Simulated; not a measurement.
# One crystal, many levels of theory: BiAs (buckled honeycomb monolayer)

What gap does each level of theory give for BiAs (buckled honeycomb monolayer), and in what time?

Main program and level: unnamed code; density functionals, hybrids and G0W0, plane waves, PAW.

### Step 1. The structure

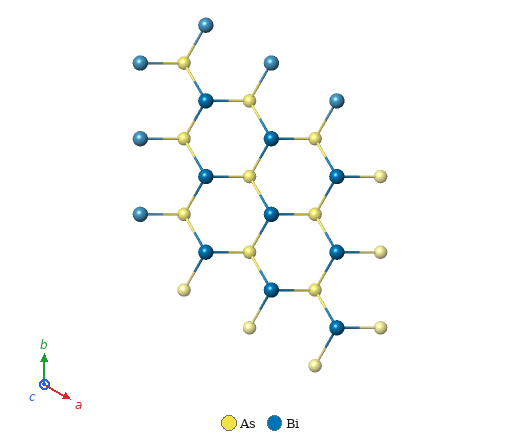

The cell as given, from above (arsenic yellow, bismuth blue). 3×3×1 cells are drawn. Some periodic images of atoms are drawn too.

The cell holds 2 atoms: 1 As and 1 Bi. Its edges and angles: a = 3.930 Å, b = 3.930 Å, c = 26.300 Å, α = 90.0°, β = 90.0°, γ = 120.0°. Vacuum lies along c.

The structure was relaxed with PBEsol. The runs that relaxed it are not among those shown. Spin-orbit coupling is left out unless a step names it. The Coulomb interaction is cut off across the vacuum.

The logs state that the PAW files were generated under PBE.

### Step 2. PBEsol on the 6×6×1 mesh

Levels along a band path and on the mesh show where this functional puts the band edges.

This step: DFT, PBEsol, plane waves, PAW; PAW set soft_1.

File input.yaml:

```yaml
crystal:
  lattice:
    - [3.9304314177, 0.0, 0.0]
    - [-1.9652157088, 3.4038534556, 0.0]
    - [0.0, 0.0, 26.3]
  atoms:
    - { symbol: As, position: [0.3333333333, 0.6666666667, 0.4706278333] }
    - { symbol: Bi, position: [0.6666666667, 0.3333333333, 0.5293721667] }
  periodic: [true, true, false]
kpoints:
  mp_grid: { grid: [6, 6, 1] }
  band_path:
    path:
      - [0, 0, 0]
      - [0.5, 0, 0]
      - [0.3333333333333, 0.3333333333333, 0]
      - [0, 0, 0]
    npoints: 10
hamiltonian:
  xc: pbesol
  pseudopotentials: { kind: paw, paw: { folder: soft_1 }, xc_functional: pbe }
scf:
  occupations: { method: fermi_dirac, width: 0.02 }
  n_extra_bands: 4
output:
  eigenvalues: true
  forces: true
  stress: true
  write_density: true
  write_potential: true
  elf: true
  volumetric_format: npy
```

The run is started by

```
$ dft run input.yaml --threads 4 --pin off --max-ram 17510MiB --backend cpu --events-out ev --progress --plain --runs-dir out
```

Numbers of over 12 decimals in the logs are rounded to 6 here.

Log:

```text
scf.n_extra_bands = 4 over 15 filled bands (N_el = 30.0): the run solves 19 bands
Engine: dft, x86_64-unknown-linux-gnu
Pseudopotentials: kind: paw
Pseudopotential: As, paw, valence charge 15, recommended cutoff 420 eV (normal), soft_1/As.paw
Pseudopotential: Bi, paw, valence charge 15, recommended cutoff 420 eV (normal), soft_1/Bi.paw
Functional definition: PBEsol
  exchange = pbesol_x
  correlation = pbesol_c
Crystal: 2 atoms, lattice volume = 351.858 Å³
Basis set: ecut = 420 eV, 6951 PW (Γ), exchange–correlation on 54×54×360 points (8 copies of the dense FFT grid, shifted against one another)
Bands: 19, of which v1, the nominal top of the filled ones, is band 15 counted from 1 (14 counted from 0)
Symmetry: 6 space group operations
Space group: P3m1 (ITA 156), of the structure as read, at distance tolerance 7.1e-5 Å
k-points: 7 of 36 (time reversal used)
Non-local potential: As, projectors of the file, l = 0: 2, l = 1: 2, l = 2: 3, l = 3: 1
Non-local potential: Bi, projectors of the file, l = 0: 2, l = 1: 2, l = 2: 2, l = 3: 1
PAW form: soft (Blöchl's): semilocal exchange-correlation on the pseudo side does not see the compensation charge
PAW frozen core: As, regenerated for the run's functional, and the local potential with it (the file was generated under x = pbe(κ = 0.804, μ = 0.219515), c = pbe(β = 0.066725))
PAW frozen core: Bi, regenerated for the run's functional, and the local potential with it (the file was generated under x = pbe(κ = 0.804, μ = 0.219515), c = pbe(β = 0.066725))
PAW one-centre angular grid: As, 590 points (default); XC on 64 Gauss nodes
PAW one-centre angular grid: Bi, 590 points (default); XC on 64 Gauss nodes
Initial density: superposition of atomic densities (neutral atoms: chi_scale 0, normalization atom)
Initial wavefunctions: pseudopotential atomic-orbital guess
Functional: x = pbesol(κ = 0.804, μ = 0.123457), c = pbesol(β = 0.046)
SCF iter   1: F=—  HF=-17057.313429 eV  |F-HF|=—  |Δ(HF+E_count)|=         —  Δρ=1.10e-2  dr2=1.63e0  ethr=3.10e-3  ⟨swp⟩=13.6  Hψ=1126  notcnv=0
preconditioner: auto → none  [insulator: Δε(μ)=1.420 eV  Ē_g=9.041 eV  σ=0.020 eV  W_gap=1.00  n_scr=14 (ndim 8)  ℏωp=6.3 eV  f_vac=0.769  D(μ)=0.00/eV (n_scr^D=0)  ε∞_Penn≈1.5]
SCF iter   2: F=—  HF=-17058.738603 eV  |F-HF|=—  |Δ(HF+E_count)|=    1.43e0  Δρ=1.88e-2  dr2=1.63e1  ethr=3.10e-3  ⟨swp⟩=5.4  Hψ=388  notcnv=0  recentre
SCF iter   3: F=—  HF=-17057.143208 eV  |F-HF|=—  |Δ(HF+E_count)|=    1.60e0  Δρ=6.87e-3  dr2=4.49e-1  ethr=3.10e-3  ⟨swp⟩=4.6  Hψ=458  notcnv=0
SCF iter   4: F=—  HF=-17057.082773 eV  |F-HF|=—  |Δ(HF+E_count)|=   6.04e-2  Δρ=3.31e-3  dr2=3.16e-2  ethr=1.50e-3  ⟨swp⟩=3.0  Hψ=211  notcnv=0
SCF iter   5: F=—  HF=-17057.076843 eV  |F-HF|=—  |Δ(HF+E_count)|=   5.93e-3  Δρ=3.90e-4  dr2=2.29e-3  ethr=1.05e-4  ⟨swp⟩=4.4  Hψ=272  notcnv=0
SCF iter   6: F=—  HF=-17057.076432 eV  |F-HF|=—  |Δ(HF+E_count)|=   4.11e-4  Δρ=2.30e-4  dr2=8.05e-5  ethr=7.64e-6  ⟨swp⟩=3.1  Hψ=263  notcnv=0
SCF iter   7: F=—  HF=-17057.076459 eV  |F-HF|=—  |Δ(HF+E_count)|=   2.68e-5  Δρ=8.31e-5  dr2=1.13e-5  ethr=2.68e-7  ⟨swp⟩=2.7  Hψ=272  notcnv=0
SCF iter   8: F=—  HF=-17057.076463 eV  |F-HF|=—  |Δ(HF+E_count)|=   4.13e-6  Δρ=1.32e-5  dr2=6.93e-7  ethr=3.76e-8  ⟨swp⟩=2.9  Hψ=241  notcnv=0
SCF iter   9: F=—  HF=-17057.076463 eV  |F-HF|=—  |Δ(HF+E_count)|=   3.33e-8  Δρ=3.77e-6  dr2=1.02e-7  ethr=3.33e-10  ⟨swp⟩=18.9  Hψ=1308  notcnv=0
SCF iter  10: F=-17057.076463 eV  HF=-17057.076463 eV  |F-HF|=2.44e-10  |Δ(HF+E_count)|=   6.74e-9  Δρ=5.51e-7  dr2=1.54e-9  ethr=3.33e-10  ⟨swp⟩=11.6  Hψ=903  notcnv=0
SCF 1 converged in 10 iterations: F = -17057.076463 eV  dr2 = 1.54e-9
[...]
NSCF: frozen V_eff on 31 k-points
SCF converged after 10 iterations
Free energy (F): -17057.076463 eV
Harris-Foulkes:  -17057.076463 eV  (|F-HF|=2.44e-10)
Internal energy: -17057.076463 eV  (E = F + TS)
E sigma→0 (E₀):  -17057.076463 eV
Fermi energy:    -4.203141 eV
--- Per-component energies (eV) ---
  E_band       = -768.431548
  E_kinetic    = 350.995886
  E_local      = -37045.641732  (includes V_loc(G=0)·N_el)
  E_nonlocal   = 18.478308
  E_hartree    = 18259.933583
  E_xc         = -218.948672
  E_vxc        = -202.698647  (∫ρ·V_xc dr)
  E_paw        = -12480.953305  (= ΣΔE_a)
  E_vpaw       = -409.434793  (= ΣTr[D̂ρ^β])
  E_aug_tail   = 0.000205  (compensation charges beyond the density's cutoff)
  E_ewald      = 14058.003040
  E_core_change = 1.056224  (= ΣΔE_core)
  E_smearing   = -0.000000  (= −TS)
  E_closure    = -0.000000  (closes the sum)
  Σ components = -17057.076463   (vs F -17057.076463, Δ=0.00e0)
--- Forces (eV/Å), atoms counted from 1 ---
  atom   1  As    -0.00000000     0.00000000    -0.00426026
  atom   2  Bi     0.00000000     0.00000000     0.00426252
  max |Σ_I F_I| component: 2.26e-6 eV/Å
--- 2D stress c σ (N/m, compression-positive) ---
        0.009783      -0.000000       0.000000
       -0.000000       0.009783       0.000000
        0.000000       0.000000       0.000000
  P = ½ c Tr σ = 0.0098 N/m
--- Band table (eV; the first three rows and the last of 7) ---
  k-point 0: bands = [... 11 lower, -12.5389, -5.4841, -4.7689, -4.7689, -3.6510, -1.4671, -1.4671, -0.7593]
  k-point 1: bands = [... 11 lower, -12.5989, -6.7059, -5.3841, -5.3180, -3.0379, -1.5828 (-1.5828°), -1.0388, -0.3206]
  k-point 2: bands = [... 11 lower, -13.1745, -8.0513, -6.0885, -5.7855, -3.5323, -1.5205, -0.7854, 0.4917]
  k-point 6: bands = [... 11 lower, -14.5921, -8.5582, -6.8718, -6.7284, -3.1695, -1.3249, -0.7135, 2.2115]
  ° read free of the cell's end (the report's vacuum.weakly_bound_levels)
```

It took 2.1 s on 4 threads of Intel Xeon 6975P-C (Granite Rapids), shared host; peak memory 0.63 GiB; 7.3 s of CPU time.

This step gave:

```yaml
filled_bands: 15
gap: 1.118 eV
valence_top_at: Γ
conduction_bottom_at: Γ
least_direct_gap: 1.118 eV
cell_height: 26.3 Å
thickness_between_outer_atoms: 1.545 Å
ionisation_potential_top_face: 4.297 eV
electron_affinity_top_face: 3.179 eV
```

Over mesh and path the gap is 1.118 eV, direct, at k = Γ.

### Step 3. PBEsol+SOC on the 6×6×1 mesh

This run has two-component orbitals with spin-orbit coupling.

This step: DFT, PBEsol with spin-orbit coupling, plane waves, PAW; PAW set soft_1.

Edit input.yaml of step 2 so:

```diff
@@ -20,6 +20,9 @@
   xc: pbesol
-  pseudopotentials: { kind: paw, paw: { folder: soft_1 }, xc_functional: pbe }
+  pseudopotentials: { kind: paw_fr, paw: { folder: soft_1 }, xc_functional: pbe }
 scf:
   occupations: { method: fermi_dirac, width: 0.02 }
-  n_extra_bands: 4
+  n_extra_bands: 8
+magnetization:
+  noncollinear: true
+  spin_orbit: true
 output:
```

Log:

```text
[...]
non-collinear run that drives no moment, with spin-orbit: no starting moment large enough to seed its density (crystal.atoms[].spin), no starting occupations that ask for one, no magnetisation constraint and no magnetic field, so the semilocal B_xc is pinned to zero
Crystal: 2 atoms, lattice volume = 351.858 Å³
Basis set: ecut = 420 eV, 6951 PW (Γ), exchange–correlation on 54×54×360 points (8 copies of the dense FFT grid, shifted against one another)
Bands: 38, of which v1, the nominal top of the filled ones, is band 30 counted from 1 (29 counted from 0)
Symmetry: 6 space group operations + 6 with time reversal
[...]
k-points: 7 of 36 (time reversal used)
Projection manifold: j_resolved (fully-relativistic pseudo-atomic orbitals)
[...]
--- Forces (eV/Å), atoms counted from 1 ---
  atom   1  As     0.00000000    -0.00000000    -0.04940461
  atom   2  Bi     0.00000000     0.00000000     0.04941144
  max |Σ_I F_I| component: 6.83e-6 eV/Å
--- 2D stress c σ (N/m, compression-positive) ---
        0.192644      -0.000000       0.000000
       -0.000000       0.192644       0.000000
        0.000000       0.000000       0.000000
  P = ½ c Tr σ = 0.1926 N/m
--- Band table (eV; the first three rows and the last of 7) ---
  k-point 0: bands = [... 26 lower, -4.8708, -4.8708, -4.4489, -4.4489, -3.6906, -3.6906, -2.0240 (-2.0240°), -2.0240 (-2.0240°), ... 4 higher]
  k-point 1: bands = [... 26 lower, -5.8709, -5.4824, -5.0395, -5.0348, -3.1691, -3.0201, -2.0215 (-2.0215°), -1.4025 (-1.4025°), ... 4 higher]
  k-point 2: bands = [... 26 lower, -6.5514, -6.1538, -5.6040, -5.5177, -3.6767, -3.3538, -1.8430, -1.3105, ... 4 higher]
  k-point 6: bands = [... 26 lower, -7.4437, -6.6251, -6.6177, -6.5537, -3.3610, -2.9483, -1.6797, -1.0578, ... 4 higher]
  ° read free of the cell's end (the report's vacuum.weakly_bound_levels)
[key lines of the parts left out:]
SCF converged after 9 iterations
Magnetization: |M| = 0.0000 μB,  M = (+0.0000, +0.0000, +0.0000) μB
Free energy (F): -17098.089151 eV
Fermi energy:    -4.078906 eV
```

Elapsed: 10 s, on 4 threads; peak memory 1.4 GiB.

Numbers from this step:

| Property | Result |
| --- | --- |
| filled bands | 30 |
| gap | 0.7480 eV |
| valence top at | Γ |
| conduction bottom at | k = (0.300, 0.000, 0.000) |
| least direct gap | 0.7584 eV |
| cell height | 26.3 Å |
| thickness between outer atoms | 1.545 Å |
| ionisation potential (top face) | 3.983 eV |
| electron affinity (top face) | 3.235 eV |

Over mesh and path the gap is 0.748 eV, from k = Γ to k = (0.300, 0.000, 0.000). The least direct gap found is 0.758 eV, at k = Γ. On the 6×6×1 mesh alone the same run gives 0.758 eV, so that mesh misses an edge of PBEsol+SOC: 0.758 − 0.748 = +0.010 eV. PBEsol+SOC against PBEsol: 0.748 − 1.118 = −0.370 eV. Mesh, set of files and cutoff are the same, but the conduction bottom lies at another k point, so this need not be the shift of one pair of states.

### Step 4. r2SCAN on the 6×6×1 mesh

r2SCAN is a meta-GGA: it depends on the kinetic-energy density as well as on the density and its gradient.

This step: DFT, r2SCAN, plane waves, PAW; PAW set soft_1.

input.yaml, the sections that differ from step 3:

```yaml
kpoints:
  mp_grid: { grid: [6, 6, 1] }
  band_path:
    path: [[0.0, 0.0, 0.0], [0.5, 0.0, 0.0], [0.3333333333, 0.3333333333, 0.0]]
    npoints: 1
hamiltonian:
  xc: r2scan
  pseudopotentials: { kind: paw, paw: { folder: soft_1 } }
scf:
  occupations: { method: fixed }
  n_extra_bands: 4
# crystal, output: as in step 3
# magnetization: removed
```

Log:

```text
[...]
Crystal: 2 atoms, lattice volume = 351.858 Å³
Basis set: ecut = 500 eV, 8945 PW (Γ), exchange–correlation on 120×120×768 points (64 copies of the dense FFT grid, shifted against one another)
Bands: 19, of which v1, the nominal top of the filled ones, is band 15 counted from 1 (14 counted from 0)
Symmetry: 6 space group operations
[...]
k-point 1: bands = [... 11 lower, -12.9419, -6.8857, -5.5594, -5.5115, -2.8946, -1.3783 (-1.3783°), -0.9532, -0.1364]
  k-point 2: bands = [... 11 lower, -13.5511, -8.2905, -6.3115, -5.9601, -3.4037, -1.3114, -0.6735, 0.7372]
  k-point 6: bands = [... 11 lower, -15.1032, -8.7946, -7.0810, -6.9553, -3.0547, -1.1356, -0.5383, 2.5931]
  ° read free of the cell's end (the report's vacuum.weakly_bound_levels)
[key lines of the parts left out:]
SCF converged after 9 iterations
Free energy (F): -17277.685552 eV
Fermi energy:    -4.946471 eV
P = ½ c Tr σ = 0.4752 N/m
```

Run time: 3.5 s. Hardware: 4 threads; peak memory 1.2 GiB.

Numbers from this step:

| Property | Result |
| --- | --- |
| gap | 1.517 eV |
| valence top at | Γ |
| conduction bottom at | Γ |
| least direct gap | 1.517 eV |
| ionisation potential (top face) | 4.404 eV |
| electron affinity (top face) | 2.886 eV |

Over mesh and listed points the gap is 1.517 eV, direct, at k = Γ. r2SCAN against PBEsol: 1.517 − 1.118 = +0.399 eV. The runs also differ in plane-wave cutoff (420 eV and 500 eV), so how much of this comes from the functional alone is not known. The program's warnings for this run: xc potential rough in thin density.

### Step 5. HSE06 on the 3×3×1 mesh

HSE06 mixes in a quarter of exact exchange at short range.

This step: DFT, HSE06, plane waves, PAW; PAW set soft_1.

Edit input.yaml of step 4 so:

```diff
@@ -10,3 +10,3 @@
 kpoints:
-  mp_grid: { grid: [6, 6, 1] }
+  mp_grid: { grid: [3, 3, 1] }
   band_path:
@@ -15,3 +15,3 @@
 hamiltonian:
-  xc: r2scan
+  xc: hse06
   pseudopotentials: { kind: paw, paw: { folder: soft_1 } }
@@ -20,6 +20,5 @@
   n_extra_bands: 4
+  convergence: { dr2_threshold: 1.0e-10 }
 output:
   eigenvalues: true
-  forces: true
-  stress: true
   write_density: true
```

Log:

```text
[...]
davidson cushion auto → on  (no smearing: the cushion is to keep the highest requested band from converging to the state above it; pin scf.eigensolver.cushion to override)
Crystal: 2 atoms, lattice volume = 351.858 Å³
Basis set: ecut = 420 eV, 6951 PW (Γ)
Bands: 19, of which v1, the nominal top of the filled ones, is band 15 counted from 1 (14 counted from 0)
Symmetry: 6 space group operations
[...]
k-points: 3 of 9 (time reversal used)
[...]
Internal energy: -17259.492610 eV  (E = F + TS)
E sigma→0 (E₀):  -17259.492610 eV
Fermi energy:    -4.915990 eV
[...]
--- Band table (eV) ---
  k-point 0: bands = [... 11 lower, -13.2280, -5.6093, -4.9160, -4.9160, -3.0706, -0.8880, -0.8880, -0.7289]
  k-point 1: bands = [... 11 lower, -13.9201, -8.4341, -6.3455, -5.9612, -3.0613, -0.9554, -0.1519, 0.5921]
  k-point 2: bands = [... 11 lower, -15.6065, -8.9603, -7.1806, -7.0094, -2.6972, -0.7422, -0.1058, 2.5283]
  the weakly bound empty levels are not read free of the cell's end (exact_exchange)
[key lines of the parts left out:]
Free energy (F): -17259.492610 eV
```

It took 12 s on 4 threads; peak memory 1 GiB.

Numbers from this step:

- gap: 1.845 eV
- valence top at: Γ
- conduction bottom at: Γ
- least direct gap: 1.845 eV
- ionisation potential (top face): 4.400 eV
- electron affinity (top face): 2.554 eV
- exact-exchange fraction: 0.25

Over mesh and listed points the gap is 1.845 eV, direct, at k = Γ. HSE06 against PBEsol: 1.845 − 1.118 = +0.727 eV. The runs also differ in mesh (6×6×1 and 3×3×1), so how much of this comes from the functional alone is not known. The program's warnings for this run: xc potential rough in thin density.

### Step 6. PBE0 on the 3×3×1 mesh

PBE0 mixes in a quarter of exact exchange at all distances.

This step: DFT, PBE0, plane waves, PAW; PAW set soft_1.

input.yaml, the sections that differ from step 5:

```yaml
hamiltonian:
  xc: pbe0
  pseudopotentials: { kind: paw, paw: { folder: soft_1 } }
scf:
  occupations: { method: fixed }
  n_extra_bands: 4
output:
  eigenvalues: true
# crystal, kpoints: as in step 5
```

Log:

```text
[...]
Crystal: 2 atoms, lattice volume = 351.858 Å³
Basis set: ecut = 420 eV, 6951 PW (Γ)
Bands: 19, of which v1, the nominal top of the filled ones, is band 15 counted from 1 (14 counted from 0)
Symmetry: 6 space group operations
[...]
k-points: 3 of 9 (time reversal used)
[...]
Internal energy: -17256.359076 eV  (E = F + TS)
E sigma→0 (E₀):  -17256.359076 eV
Fermi energy:    -5.271072 eV
[...]
--- Band table (eV) ---
  k-point 0: bands = [... 11 lower, -13.6451, -5.9482, -5.2711, -5.2711, -2.7284, -0.5457, -0.5281, -0.5281]
  k-point 1: bands = [... 11 lower, -14.3341, -8.8237, -6.7136, -6.3196, -2.7218, -0.5989, 0.2159, 0.8130]
  k-point 2: bands = [... 11 lower, -16.0353, -9.3508, -7.5582, -7.3820, -2.3576, -0.3785, 0.2634, 2.8559]
  the weakly bound empty levels are not read free of the cell's end (exact_exchange)
[key lines of the parts left out:]
Free energy (F): -17256.359076 eV
```

The job ended after 11 s (4 threads; peak memory 1 GiB; 37 s of CPU time).

This step gave:

| Quantity | Value |
| --- | --- |
| gap | 2.543 eV |
| valence top at | Γ |
| conduction bottom at | Γ |
| least direct gap | 2.543 eV |
| ionisation potential (top face) | 4.753 eV |
| electron affinity (top face) | 2.211 eV |
| exact-exchange fraction | 0.25 |

Over mesh and listed points the gap is 2.543 eV, direct, at k = Γ. PBE0 against HSE06: 2.543 − 1.845 = +0.698 eV, with the same mesh, files and cutoff, and both edges at the same k points.

### Step 7. G0W0@PBEsol, 6×6×1 mesh, 682 empty bands, screening to 90 eV, PAW set soft_1 files

G0W0 replaces the xc potential by a self-energy built once from the orbitals of the start. Levels are corrected in the window of bands that the input names, at points of the mesh.

This step: G0W0 on PBEsol, plane waves, PAW; PAW set soft_1.

File input.yaml:

```yaml
crystal:
  lattice:
    - [3.9304314177, 0.0, 0.0]
    - [-1.9652157088, 3.4038534556, 0.0]
    - [0.0, 0.0, 26.3]
  atoms:
    - { symbol: As, position: [0.3333333333, 0.6666666667, 0.4706278333] }
    - { symbol: Bi, position: [0.6666666667, 0.3333333333, 0.5293721667] }
  periodic: [true, true, false]
kpoints:
  mp_grid: { grid: [6, 6, 1] }
hamiltonian:
  xc: pbesol
  pseudopotentials: { kind: paw, paw: { folder: soft_1 }, xc_functional: pbe }
scf:
  occupations: { method: fixed }
  convergence: { dr2_threshold: 1.0e-10 }
gw:
  n_empty_bands: 682
  ecut_chi: 90.0
  qp_bands: [v2, c2]
  qp_kpoints: band_edges
  screening: { model: contour_deformation }
```

Log:

```text
[...]
Crystal: 2 atoms, lattice volume = 351.858 Å³
Basis set: ecut = 420 eV, 6951 PW (Γ)
Bands: 19, of which v1, the nominal top of the filled ones, is band 15 counted from 1 (14 counted from 0)
Symmetry: 6 space group operations
[...]
k-points: 7 of 36 (time reversal used)
[...]
1    17     -1.5827    -8.1423    -3.5341   -11.9821  0.7023    -1.2690    -1.2770  root
[...]
6    14     -6.8719   -14.9848     1.8127   -12.7530  0.6318    -7.3079    -7.2910  root
     6    15     -6.7284   -14.9004     1.6210   -12.8121  0.6570    -7.2153    -7.1957  root
     6    16     -3.1696    -7.4370    -3.1594   -10.8483  0.6980    -2.9133    -2.9177  root
     6    17     -1.3249    -7.3815    -3.8773   -11.5136  0.6522    -1.0645    -1.0702  root
[key lines of the parts left out:]
SCF converged after 13 iterations
Free energy (F): -17057.076472 eV
Fermi energy:    -4.768903 eV
```

Wall time 3.6 min (4 threads); peak memory 8.3 GiB.

This step gave:

```
bands summed                                    : 697
plane waves in the screening matrix             : 611
G0W0 gap over the corrected points              : 1.830 eV
k of the valence top                            : 0, 0, 0
k of the conduction bottom                      : 0, 0, 0
starting gap on the mesh                        : 1.118 eV
Z at the valence top                            : 0.6884
Z at the conduction bottom                      : 0.7116
least direct G0W0 gap over the corrected points : 1.830 eV
```

Over 6 of 7 irreducible mesh points the G0W0 gap is 1.830 eV, direct, at k = Γ. The PBEsol gap of this run on the mesh is 1.118 eV. The two states that bound the G0W0 gap lie that far apart at the start, so the correction of the gap is 1.830 − 1.118 = +0.712 eV.

(Part 1 of 2 ends here.)

[Paths, hosts, dates, memory and timing lines, banners, echoed tables and standing remarks are left out of the program output.]

[Logs are printed without paths, hosts, clocks, repeated set-up lines and the standing remarks that a program may print on its own settings, such as how far it seeks lower states.]

[Runs of the session that timed out or met a known fault of the program may be left out.]

[Cells called generated may have been cut or substituted from an entry of the Crystallography Open Database or the Materials Project.]

[Hosts, paths, dates, database ids (printed as entryN), source tags and the programs' standing remarks are cut or masked in the printed files.]
